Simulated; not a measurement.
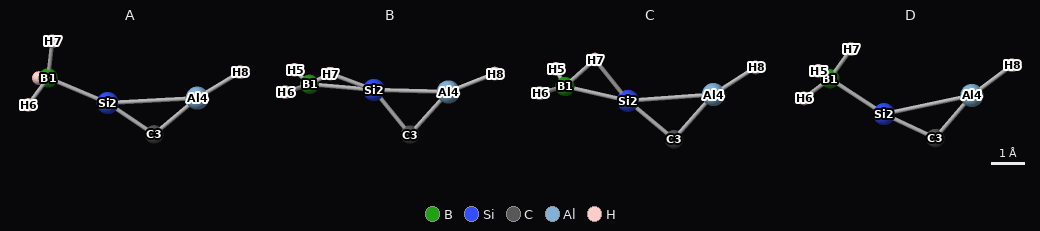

4 geometries from one relaxation of CH4AlBSi, in shuffled order. A ball-and-stick model, seen at a tilt.



Theory: RKS PBE-D4/def2-SVP. (force threshold 0.03 eV/Å; at most 250 steps)

Q: Put them in the order of the run, from the start to the converged end.

A: B, C, D, A. They are steps 0, 4, 9, 16, at +9.467 eV, +1.331 eV, +0.061 eV relative to the last. After 15 accepted moves (16 points after the start) the energy has fallen by 9.467 eV. Largest force component: 29 eV/Å at the start, 0.016 eV/Å at the end. The line search rejected the trial step at point 6 of the run, counted from 0. The atom that moves furthest after the best rigid fit is H7 (1.16 Å). Largest moves by element: H 1.16 Å, Si 0.47 Å, Al 0.33 Å, B 0.22 Å, C 0.13 Å. Some distances before and after: Si2–H7 1.420 → 2.575 Å, Si2–Al4 2.290 → 2.765 Å, B1–H7 0.776 → 1.228 Å, Si2–C3 1.775 → 1.710 Å. Bonds break, among them: Si2–H7 (1.42 → 2.57 Å). Among the angles between lasting bonds that change: Si2–B1–H7 35.6° → 105.0°, B1–Si2–C3 131.2° → 168.2°, Si2–C3–Al4 78.2° → 103.8°.

Cost: the run behind this (8 atoms in its input) needed 34 s (wall time) on 2 threads of Arm Neoverse V1. Command: `dft run in.yaml --threads 2 --pin off --events-out ev --progress --plain --max-ram 4352MiB`. The host was shared, so the time is rough. The program was a development build.
